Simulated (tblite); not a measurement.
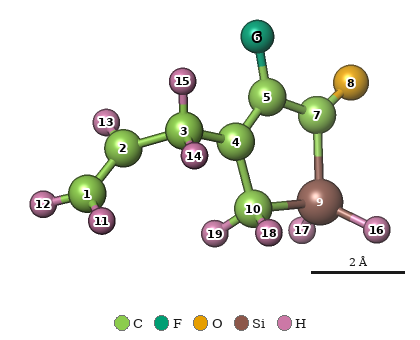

Fig. 1: The starting structure (ball-and-stick view, seen at a tilt; atoms are numbered from 1 in the order of the input). Bond lengths as drawn: C–C 1.33 to 1.54 Å, C–F 1.35 Å, C–H 1.08 to 1.10 Å, C–O 1.21 Å, C–Si 1.89 to 1.92 Å and H–Si 1.48 to 1.49 Å.

**Geometry relaxation, with input and output: C7H9FOSi**

C7H9FOSi, SMILES C=CCC1=C(F)C(=O)[SiH2]C1, computed with GFN2-xTB geometry optimisation, gas phase (tblite 0.8.0).

It belongs to a series of runs on one base structure; here: H on C replaced by F.

Input:
```
{"job": {"kind": "relax", "xc": "GFN2-xTB", "basis": "xTB"}, "charge": 0, "multiplicity": 1}
C      2.918000    -0.461100     1.155200
C      2.050800     0.465500     0.676900
C      1.368700     0.368600    -0.637300
C     -0.129600     0.268900    -0.489000
C     -0.986600     1.234200    -0.824300
F     -0.618100     2.417600    -1.351100
C     -2.424000     0.983300    -0.638900
O     -3.363800     1.711500    -0.870800
Si    -2.609400    -0.754600     0.086700
C     -0.710900    -1.032400     0.084500
H      3.150500    -1.356000     0.592000
H      3.384500    -0.331100     2.123900
H      1.849200     1.348100     1.297000
H      1.725600    -0.487000    -1.222800
H      1.619100     1.272100    -1.221600
H     -3.277800    -1.739300    -0.800700
H     -3.133600    -0.798900     1.484800
H     -0.459200    -1.888500    -0.559800
H     -0.363200    -1.211600     1.107900
```

The first line tells a small driver script what to run in tblite; the rest is the geometry in Å.

Launch command:
```bash
OMP_NUM_THREADS=1 python <driver script> task.json out
```

Output:
```
step      E/eV     max force
  0    -816.89284    2.379
  1    -816.97743    1.834
  2    -817.02896    0.455
  3    -817.05403    0.343
  4    -817.06931    0.390
  5    -817.07839    0.261
  6    -817.08664    0.222
  7    -817.09195    0.169
  8    -817.09544    0.183
  9    -817.09741    0.109
 10    -817.09841    0.078
 11    -817.09910    0.065
 12    -817.09969    0.073
 13    -817.10039    0.070
 14    -817.10083    0.045
 15    -817.10112    0.051
 16    -817.10137    0.044
 17    -817.10166    0.050
 18    -817.10191    0.035
 19    -817.10211    0.034
 20    -817.10229    0.033
 21    -817.10248    0.039
 22    -817.10266    0.035
 23    -817.10279    0.025
 24    -817.10290    0.026
 25    -817.10304    0.031
 26    -817.10320    0.037
 27    -817.10334    0.024
 28    -817.10343    0.021
 29    -817.10350    0.020
 30    -817.10359    0.032
 31    -817.10368    0.030
 32    -817.10376    0.021
 33    -817.10383    0.025
 34    -817.10392    0.025
 35    -817.10400    0.030
 36    -817.10407    0.020
 37    -817.10412    0.014
 38    -817.10415    0.016
 39    -817.10419    0.020
 40    -817.10423    0.021
 41    -817.10427    0.013
 42    -817.10430    0.013
 43    -817.10432    0.010
 44    -817.10434    0.010
```

Trajectory as extended XYZ (Å, eV, eV/Å), 12 of the 45 frames kept, from step=0 to step=44:
```
19
Properties=species:S:1:pos:R:3:forces:R:3 step=0 energy=-816.89284
C     2.9180   -0.4611    1.1552   -1.2700   1.2450  -0.6020
C     2.0508    0.4655    0.6769    1.4920  -1.2020   1.4110
C     1.3687    0.3686   -0.6373   -0.2780   0.4140  -0.6830
C    -0.1296    0.2689   -0.4890    0.4220  -1.1240   0.4550
C    -0.9866    1.2342   -0.8243   -0.7150   0.2480  -0.1020
F    -0.6181    2.4176   -1.3511    0.2450   0.0260  -0.0060
C    -2.4240    0.9833   -0.6389   -0.3360  -0.1160   0.1370
O    -3.3638    1.7115   -0.8708    0.2730   0.5490  -0.2600
Si   -2.6094   -0.7546    0.0867   -0.0550  -1.0820   0.5620
C    -0.7109   -1.0324    0.0845   -0.2790   0.6770  -0.3900
H     3.1505   -1.3560    0.5920    0.0040   0.1890   0.1480
H     3.3845   -0.3311    2.1239   -0.0590  -0.0920  -0.2810
H     1.8492    1.3481    1.2970   -0.0510  -0.3610  -0.4320
H     1.7256   -0.4870   -1.2228   -0.0090  -0.0510   0.2740
H     1.6191    1.2721   -1.2216   -0.1790  -0.1350   0.1510
H    -3.2778   -1.7393   -0.8007    0.0890   0.3710   0.2360
H    -3.1336   -0.7989    1.4848    0.0900   0.0990  -0.5660
H    -0.4592   -1.8885   -0.5598    0.2940   0.3570   0.3850
H    -0.3632   -1.2116    1.1079    0.3250  -0.0100  -0.4370
19
Properties=species:S:1:pos:R:3:forces:R:3 step=4 energy=-817.06931
C     2.9034   -0.4545    1.1538   -0.2720   0.2330  -0.1540
C     2.0609    0.4524    0.6873    0.1150  -0.1880   0.1020
C     1.3621    0.3742   -0.6402   -0.0960   0.0020  -0.1120
C    -0.1311    0.2548   -0.4821   -0.0610   0.0440  -0.0020
C    -1.0047    1.2206   -0.8205   -0.0770  -0.0690   0.0330
F    -0.6048    2.4038   -1.3445   -0.0230  -0.1660   0.0830
C    -2.4477    0.9717   -0.6275   -0.0010   0.0850  -0.0280
O    -3.3416    1.7476   -0.8884    0.1540   0.0500  -0.0310
Si   -2.6078   -0.7991    0.1089    0.0310   0.2030  -0.1240
C    -0.7215   -1.0104    0.0748    0.0980  -0.0270   0.0110
H     3.1486   -1.3404    0.6010    0.0420  -0.1480  -0.0980
H     3.3812   -0.3376    2.1066    0.0710   0.0060   0.1200
H     1.8442    1.3319    1.2759   -0.0870   0.0620  -0.0170
H     1.7262   -0.4904   -1.2037   -0.0060  -0.0370   0.0960
H     1.6056    1.2748   -1.2157   -0.1220  -0.0240   0.0680
H    -3.2782   -1.7221   -0.7902   -0.1180  -0.0700  -0.0680
H    -3.1340   -0.7940    1.4601   -0.1250  -0.0010   0.1540
H    -0.4339   -1.8645   -0.5360    0.2170  -0.0010  -0.0520
H    -0.3367   -1.2097    1.0730    0.2610   0.0440   0.0190
19
Properties=species:S:1:pos:R:3:forces:R:3 step=8 energy=-817.09544
C     2.8930   -0.4546    1.1495    0.0590  -0.0580   0.0230
C     2.0507    0.4488    0.6871   -0.0640   0.0520   0.0010
C     1.3489    0.3717   -0.6423    0.0470  -0.0300   0.0780
C    -0.1379    0.2499   -0.4798    0.0270  -0.0790   0.0080
C    -1.0147    1.2077   -0.8142    0.0890   0.0630  -0.0140
F    -0.6036    2.3828   -1.3332    0.0110   0.1120  -0.0400
C    -2.4504    0.9773   -0.6276   -0.1150   0.1310  -0.0550
O    -3.3218    1.7760   -0.9016    0.0710  -0.0910   0.0380
Si   -2.6087   -0.7924    0.1058   -0.0010  -0.0920   0.0650
C    -0.7097   -1.0147    0.0774   -0.0170  -0.1040   0.0490
H     3.1491   -1.3454    0.5949   -0.0500   0.0590   0.0100
H     3.3824   -0.3394    2.1048   -0.0570  -0.0010  -0.0770
H     1.8279    1.3349    1.2664   -0.0400  -0.0090   0.0180
H     1.7238   -0.4989   -1.1860   -0.0330  -0.0070  -0.0390
H     1.5826    1.2769   -1.2081   -0.0330  -0.0080  -0.0320
H    -3.2943   -1.7222   -0.7933    0.0140   0.0660   0.0490
H    -3.1508   -0.7922    1.4658    0.0030   0.0060  -0.0850
H    -0.3904   -1.8566   -0.5379    0.0360  -0.0250  -0.0300
H    -0.2858   -1.2005    1.0648    0.0530   0.0140   0.0360
19
Properties=species:S:1:pos:R:3:forces:R:3 step=12 energy=-817.09969
C     2.8909   -0.4538    1.1479   -0.0100   0.0030   0.0070
C     2.0464    0.4498    0.6894   -0.0210   0.0160  -0.0030
C     1.3491    0.3684   -0.6387   -0.0410   0.0020  -0.0420
C    -0.1386    0.2455   -0.4793    0.0100   0.0110   0.0030
C    -1.0088    1.2109   -0.8142   -0.0230   0.0050  -0.0020
F    -0.6009    2.3898   -1.3347    0.0200  -0.0300   0.0210
C    -2.4489    0.9801   -0.6291    0.0260   0.0090   0.0030
O    -3.3201    1.7772   -0.9017    0.0330  -0.0590   0.0220
Si   -2.6044   -0.7958    0.1089    0.0360   0.0410  -0.0160
C    -0.7068   -1.0233    0.0815    0.0550   0.0440  -0.0200
H     3.1435   -1.3421    0.5922   -0.0220   0.0040  -0.0280
H     3.3783   -0.3396    2.1006    0.0000   0.0000   0.0210
H     1.8198    1.3346    1.2687   -0.0320  -0.0070   0.0200
H     1.7203   -0.5007   -1.1878    0.0000  -0.0070  -0.0050
H     1.5749    1.2735   -1.2094   -0.0040  -0.0170  -0.0060
H    -3.2962   -1.7156   -0.7891   -0.0100   0.0090  -0.0030
H    -3.1547   -0.7913    1.4600   -0.0180   0.0060   0.0090
H    -0.3808   -1.8596   -0.5401   -0.0020  -0.0130   0.0250
H    -0.2728   -1.1989    1.0677    0.0050  -0.0160  -0.0060
19
Properties=species:S:1:pos:R:3:forces:R:3 step=16 energy=-817.10137
C     2.8857   -0.4517    1.1474   -0.0200   0.0050  -0.0050
C     2.0400    0.4515    0.6895    0.0010  -0.0080  -0.0010
C     1.3463    0.3669   -0.6417    0.0410   0.0130   0.0010
C    -0.1373    0.2458   -0.4799    0.0130  -0.0110  -0.0110
C    -1.0060    1.2124   -0.8138    0.0180  -0.0090   0.0080
F    -0.5940    2.3899   -1.3321    0.0150   0.0020   0.0030
C    -2.4421    0.9793   -0.6273   -0.0110  -0.0090   0.0130
O    -3.3174    1.7710   -0.8990   -0.0230   0.0090   0.0000
Si   -2.5957   -0.7937    0.1099   -0.0180  -0.0180   0.0140
C    -0.6986   -1.0229    0.0818   -0.0290  -0.0200   0.0140
H     3.1352   -1.3376    0.5856    0.0010   0.0110  -0.0050
H     3.3745   -0.3403    2.1006   -0.0200  -0.0090  -0.0060
H     1.8075    1.3323    1.2732   -0.0280  -0.0050  -0.0090
H     1.7177   -0.5031   -1.1895    0.0090  -0.0030   0.0080
H     1.5704    1.2700   -1.2135    0.0280   0.0220  -0.0260
H    -3.2982   -1.7081   -0.7862    0.0090   0.0060  -0.0070
H    -3.1594   -0.7891    1.4562    0.0070   0.0080   0.0080
H    -0.3748   -1.8629   -0.5360    0.0020   0.0060   0.0000
H    -0.2634   -1.2005    1.0672    0.0030   0.0090   0.0020
19
Properties=species:S:1:pos:R:3:forces:R:3 step=20 energy=-817.10229
C     2.8795   -0.4508    1.1468    0.0040  -0.0020  -0.0040
C     2.0357    0.4531    0.6886   -0.0040   0.0140  -0.0100
C     1.3507    0.3691   -0.6462   -0.0290  -0.0140  -0.0080
C    -0.1337    0.2437   -0.4824   -0.0150   0.0040   0.0010
C    -1.0027    1.2115   -0.8117   -0.0160   0.0070   0.0000
F    -0.5866    2.3885   -1.3290   -0.0110   0.0010   0.0020
C    -2.4401    0.9784   -0.6236    0.0020   0.0050  -0.0020
O    -3.3188    1.7666   -0.8961    0.0210   0.0070   0.0040
Si   -2.5945   -0.7945    0.1132    0.0110   0.0000   0.0040
C    -0.6970   -1.0241    0.0835    0.0210   0.0070  -0.0070
H     3.1311   -1.3325    0.5798    0.0140   0.0010  -0.0030
H     3.3670   -0.3432    2.1007   -0.0250  -0.0120   0.0100
H     1.7931    1.3297    1.2740   -0.0110   0.0050  -0.0040
H     1.7201   -0.5047   -1.1888    0.0300   0.0100  -0.0070
H     1.5758    1.2717   -1.2215    0.0070  -0.0290   0.0120
H    -3.2973   -1.7033   -0.7874    0.0050  -0.0060  -0.0070
H    -3.1606   -0.7858    1.4579    0.0060   0.0000   0.0160
H    -0.3725   -1.8643   -0.5330   -0.0060  -0.0090  -0.0060
H    -0.2589   -1.1997    1.0678   -0.0040   0.0100   0.0090
19
Properties=species:S:1:pos:R:3:forces:R:3 step=24 energy=-817.10290
C     2.8750   -0.4495    1.1451   -0.0030   0.0030   0.0040
C     2.0319    0.4552    0.6863   -0.0110  -0.0210   0.0100
C     1.3504    0.3677   -0.6500    0.0210  -0.0040   0.0010
C    -0.1335    0.2425   -0.4848    0.0130  -0.0060  -0.0120
C    -1.0023    1.2118   -0.8101    0.0120  -0.0070  -0.0030
F    -0.5844    2.3884   -1.3266   -0.0200   0.0060  -0.0010
C    -2.4388    0.9782   -0.6208    0.0030   0.0030   0.0040
O    -3.3167    1.7669   -0.8937   -0.0020   0.0100   0.0040
Si   -2.5921   -0.7955    0.1166   -0.0020   0.0110  -0.0040
C    -0.6939   -1.0248    0.0840   -0.0140   0.0000  -0.0010
H     3.1317   -1.3281    0.5752    0.0070   0.0100  -0.0020
H     3.3554   -0.3481    2.1030   -0.0140   0.0000   0.0110
H     1.7805    1.3288    1.2731    0.0030  -0.0050  -0.0050
H     1.7281   -0.5041   -1.1898   -0.0060  -0.0110  -0.0060
H     1.5807    1.2677   -1.2253   -0.0190   0.0090  -0.0070
H    -3.2948   -1.7009   -0.7892    0.0120   0.0020   0.0130
H    -3.1591   -0.7837    1.4621    0.0160  -0.0070  -0.0080
H    -0.3717   -1.8667   -0.5321    0.0020   0.0030   0.0110
H    -0.2562   -1.1964    1.0696    0.0010   0.0020  -0.0120
19
Properties=species:S:1:pos:R:3:forces:R:3 step=28 energy=-817.10343
C     2.8708   -0.4487    1.1455   -0.0110  -0.0080   0.0120
C     2.0255    0.4532    0.6861    0.0160   0.0060  -0.0130
C     1.3533    0.3651   -0.6545   -0.0070   0.0060  -0.0080
C    -0.1307    0.2401   -0.4901   -0.0090   0.0040  -0.0050
C    -1.0001    1.2108   -0.8099   -0.0050   0.0090  -0.0100
F    -0.5881    2.3899   -1.3247    0.0110   0.0060  -0.0080
C    -2.4365    0.9796   -0.6174   -0.0020   0.0010  -0.0010
O    -3.3136    1.7696   -0.8896    0.0050   0.0100   0.0080
Si   -2.5899   -0.7929    0.1185    0.0040  -0.0070   0.0000
C    -0.6928   -1.0242    0.0832    0.0020  -0.0050  -0.0020
H     3.1352   -1.3216    0.5706    0.0090  -0.0030   0.0090
H     3.3404   -0.3527    2.1091    0.0030   0.0050   0.0100
H     1.7694    1.3263    1.2712   -0.0090  -0.0140   0.0070
H     1.7346   -0.5063   -1.1928   -0.0150  -0.0030  -0.0010
H     1.5803    1.2656   -1.2301    0.0010   0.0100  -0.0030
H    -3.2894   -1.6991   -0.7875   -0.0030  -0.0070   0.0040
H    -3.1530   -0.7840    1.4649    0.0060  -0.0060   0.0050
H    -0.3711   -1.8689   -0.5285    0.0010  -0.0080  -0.0030
H    -0.2540   -1.1927    1.0685    0.0030   0.0040   0.0020
19
Properties=species:S:1:pos:R:3:forces:R:3 step=32 energy=-817.10376
C     2.8664   -0.4499    1.1484    0.0130   0.0050  -0.0110
C     2.0246    0.4526    0.6833   -0.0180  -0.0060   0.0080
C     1.3537    0.3651   -0.6587   -0.0020   0.0010   0.0060
C    -0.1306    0.2397   -0.4944    0.0080   0.0030   0.0060
C    -0.9995    1.2117   -0.8122    0.0020  -0.0070  -0.0010
F    -0.5877    2.3918   -1.3259    0.0070  -0.0130  -0.0040
C    -2.4356    0.9813   -0.6159    0.0020   0.0060  -0.0050
O    -3.3111    1.7740   -0.8848   -0.0070  -0.0010   0.0120
Si   -2.5880   -0.7926    0.1196   -0.0010   0.0050  -0.0020
C    -0.6914   -1.0245    0.0819    0.0090   0.0110  -0.0060
H     3.1397   -1.3186    0.5710    0.0020  -0.0090   0.0180
H     3.3316   -0.3539    2.1147   -0.0110   0.0040  -0.0090
H     1.7608    1.3213    1.2716   -0.0050  -0.0020   0.0000
H     1.7339   -0.5081   -1.1952   -0.0060   0.0120  -0.0090
H     1.5799    1.2667   -1.2338    0.0070  -0.0110   0.0000
H    -3.2871   -1.7000   -0.7853   -0.0070  -0.0050   0.0010
H    -3.1474   -0.7860    1.4675    0.0040  -0.0030   0.0030
H    -0.3703   -1.8718   -0.5270    0.0020   0.0060  -0.0020
H    -0.2517   -1.1893    1.0677    0.0020   0.0040  -0.0060
19
Properties=species:S:1:pos:R:3:forces:R:3 step=36 energy=-817.10407
C     2.8640   -0.4496    1.1488   -0.0060   0.0020   0.0020
C     2.0199    0.4501    0.6821    0.0020  -0.0080   0.0020
C     1.3541    0.3652   -0.6621    0.0040  -0.0060  -0.0030
C    -0.1294    0.2402   -0.4979   -0.0090  -0.0030  -0.0070
C    -0.9986    1.2117   -0.8152   -0.0030   0.0050  -0.0020
F    -0.5852    2.3911   -1.3285    0.0020   0.0030  -0.0110
C    -2.4343    0.9835   -0.6147   -0.0040  -0.0090   0.0090
O    -3.3102    1.7784   -0.8763   -0.0010  -0.0010   0.0060
Si   -2.5859   -0.7916    0.1201   -0.0010  -0.0040  -0.0020
C    -0.6889   -1.0231    0.0795   -0.0160  -0.0080   0.0080
H     3.1450   -1.3180    0.5754   -0.0030  -0.0050  -0.0040
H     3.3197   -0.3539    2.1192    0.0050   0.0100   0.0070
H     1.7499    1.3155    1.2723   -0.0030   0.0010   0.0000
H     1.7322   -0.5073   -1.2002    0.0110  -0.0060  -0.0050
H     1.5821    1.2656   -1.2377    0.0080   0.0070   0.0070
H    -3.2861   -1.7019   -0.7823    0.0000   0.0090   0.0080
H    -3.1402   -0.7889    1.4709    0.0040   0.0010  -0.0090
H    -0.3690   -1.8730   -0.5263    0.0070   0.0140  -0.0070
H    -0.2488   -1.1848    1.0656    0.0030  -0.0020   0.0000
19
Properties=species:S:1:pos:R:3:forces:R:3 step=40 energy=-817.10423
C     2.8627   -0.4500    1.1499   -0.0020  -0.0050   0.0070
C     2.0175    0.4478    0.6818   -0.0030   0.0020  -0.0030
C     1.3541    0.3641   -0.6641    0.0000  -0.0020   0.0010
C    -0.1301    0.2400   -0.5005    0.0100   0.0030   0.0000
C    -0.9987    1.2123   -0.8170    0.0020  -0.0040  -0.0020
F    -0.5840    2.3905   -1.3324   -0.0100  -0.0040  -0.0060
C    -2.4342    0.9840   -0.6129    0.0030   0.0090  -0.0010
O    -3.3104    1.7798   -0.8706   -0.0040  -0.0020   0.0060
Si   -2.5852   -0.7916    0.1200    0.0030   0.0020   0.0030
C    -0.6892   -1.0228    0.0792    0.0170   0.0080  -0.0090
H     3.1465   -1.3187    0.5776   -0.0040   0.0080   0.0040
H     3.3158   -0.3515    2.1217    0.0030   0.0010  -0.0050
H     1.7449    1.3126    1.2724    0.0000  -0.0070  -0.0070
H     1.7332   -0.5076   -1.2034    0.0040   0.0020   0.0040
H     1.5844    1.2660   -1.2372   -0.0020  -0.0050   0.0080
H    -3.2868   -1.7016   -0.7798   -0.0080  -0.0020  -0.0070
H    -3.1365   -0.7899    1.4710   -0.0050   0.0030   0.0100
H    -0.3669   -1.8706   -0.5278   -0.0010  -0.0040  -0.0040
H    -0.2470   -1.1834    1.0645   -0.0030  -0.0030  -0.0010
19
Properties=species:S:1:pos:R:3:forces:R:3 step=44 energy=-817.10434
C     2.8605   -0.4505    1.1517    0.0010   0.0030  -0.0020
C     2.0153    0.4459    0.6814    0.0020   0.0010   0.0050
C     1.3550    0.3630   -0.6656    0.0020   0.0040   0.0010
C    -0.1291    0.2403   -0.5029   -0.0020   0.0000   0.0000
C    -0.9984    1.2122   -0.8188   -0.0010   0.0000  -0.0040
F    -0.5850    2.3899   -1.3365   -0.0040   0.0010  -0.0060
C    -2.4336    0.9850   -0.6110    0.0000  -0.0070   0.0020
O    -3.3108    1.7808   -0.8651    0.0060   0.0020   0.0030
Si   -2.5839   -0.7914    0.1208   -0.0010  -0.0020   0.0020
C    -0.6874   -1.0220    0.0776   -0.0070  -0.0070  -0.0020
H     3.1472   -1.3178    0.5795    0.0010  -0.0060   0.0010
H     3.3126   -0.3499    2.1235    0.0020  -0.0030   0.0030
H     1.7400    1.3096    1.2714   -0.0030   0.0070   0.0030
H     1.7354   -0.5077   -1.2053    0.0000   0.0000   0.0020
H     1.5863    1.2658   -1.2361    0.0020   0.0040  -0.0050
H    -3.2882   -1.7011   -0.7788    0.0010   0.0080   0.0020
H    -3.1342   -0.7900    1.4727    0.0000   0.0020  -0.0010
H    -0.3655   -1.8699   -0.5296    0.0000  -0.0050  -0.0010
H    -0.2459   -1.1828    1.0634    0.0020  -0.0020  -0.0060
```

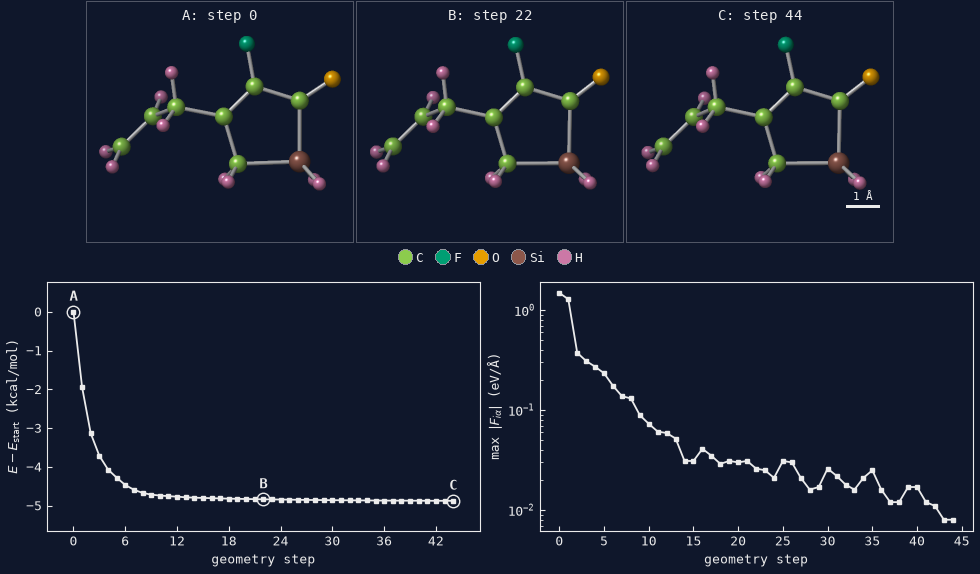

Fig. 2: Frames of the relaxation (ball-and-stick view, seen at a tilt) above the curves, on which the letters mark them (steps are counted from 0).

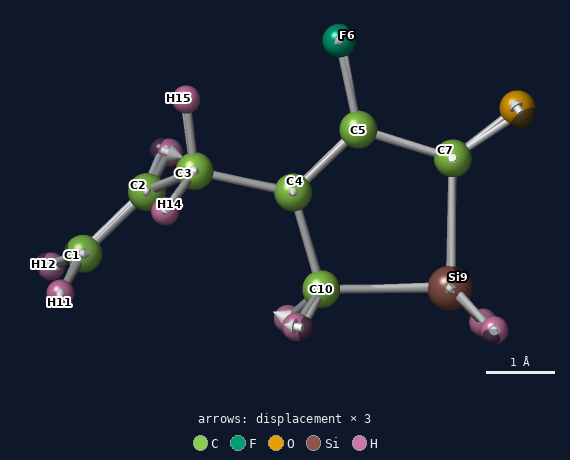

Fig. 3: Start (faint) and end (solid) with the displacements as white arrows, magnified 3 times (ball-and-stick view, seen at a tilt). The two geometries are laid on each other by the best rigid fit. After 44 geometry steps the energy has fallen by 4.88 kcal/mol. Largest force component: 1.5 eV/Å at the start, 0.008 eV/Å at the end. The largest move after the best rigid fit is that of H19, 0.13 Å. By element the largest moves are H 0.13 Å, O 0.09 Å, C 0.06 Å, Si 0.06 Å, F 0.05 Å. Distances before and after: C4–C10 1.536 → 1.497 Å, C1–C2 1.356 → 1.319 Å, C7–Si9 1.892 → 1.927 Å, Si9–H17 1.494 → 1.460 Å. Among the angles that change: O8–C7–Si9 123.3° → 129.0°, H18–C10–H19 110.3° → 105.6°, C5–C7–O8 129.2° → 125.2°. (Atoms are counted from 1 in the order of the input.)

Results in brief:

| quantity | value |
| --- | --- |
| outcome | converged |
| total energy | −817.1043 eV |
| hardware | 1 CPU thread, shared host |
| peak memory | 0.18 GiB |

The GFN2-xTB geometry optimisation behind this (19 atoms in its input) took 0.32 s of wall time on one thread of Intel Xeon 6975P-C. The machine was shared with other jobs, which can slow a run.
